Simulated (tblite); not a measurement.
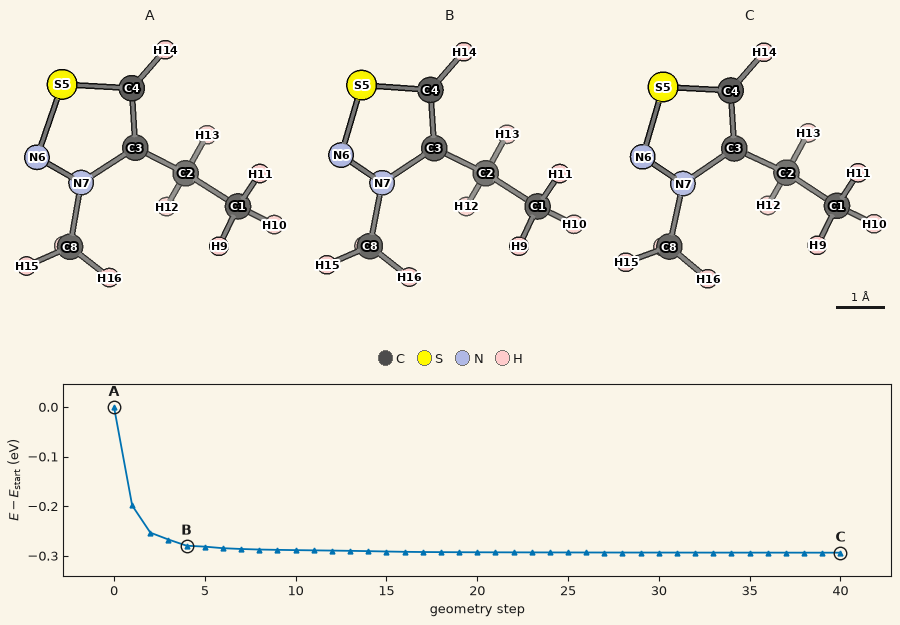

Frames of a relaxation of C5H9N2S (charge +1), marked on the history of the run. A ball-and-stick model, seen from a free direction.

Theory: GFN2-xTB geometry optimisation, gas phase in tblite 0.8.0. 

### What happens along the run?

The atom that moves furthest after the best rigid fit is an N atom (0.12 Å). By element the largest moves are N 0.12 Å, H 0.09 Å, S 0.06 Å, C 0.05 Å. Some distances before and after: N–S 1.680 → 1.594 Å, C–N 1.397 → 1.358 Å, N–N 1.325 → 1.294 Å, C–S 1.727 → 1.705 Å. Bond angles that change, for instance: S–N–N 106.8° → 112.9°, C–N–N 119.6° → 115.9°, C–S–N 95.7° → 92.4°. Over 40 geometry steps the energy falls by 0.294 eV. Cost: 0.24 s on 1 thread of INTEL(R) XEON(R) PLATINUM 8581C CPU @ 2.10GHz (shared host). From step 0 to 4: an N atom moves most (0.10 Å), energy −0.280 eV. From step 4 to 40: an H atom moves most (0.06 Å), energy −0.014 eV.

Hardware: one thread of Intel Xeon Platinum 8581C. The machine was shared with other jobs.
